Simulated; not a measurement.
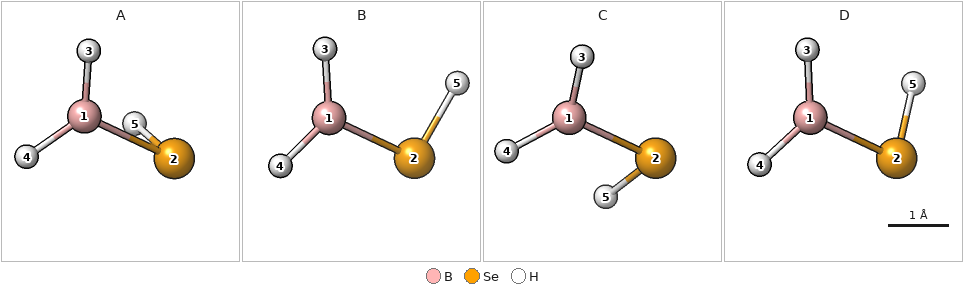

4 geometries from a converged minimum-energy path of BH3Se, shuffled. Style: ball-and-stick. Shown at a tilt.

The calculation used RKS r2SCAN-D4/def2-SVP. Settings: 5 movable images; climbing image; force threshold 0.05 eV/Å; iteration limit 60; starting path through a guess of the saddle point.

### Which frame is the transition state?

A. In order along the path, whose images run from 0 to 6: B (image 0, 0.00 eV), D (image 1, +0.22 eV), A (image 3, +0.94 eV), C (image 5, +0.22 eV). No bond forms or breaks between the ends. Bond angles that change up to the highest image, for instance: B1–Se2–H5 97.7° → 86.7°, Se2–B1–H4 115.5° → 119.5°.

Of two timed runs behind this, the shorter needed 39 s of wall time and the longer 1.8 min, on one thread of Arm Neoverse V1. The hosts were shared, so the times are rough. The program was a development build.
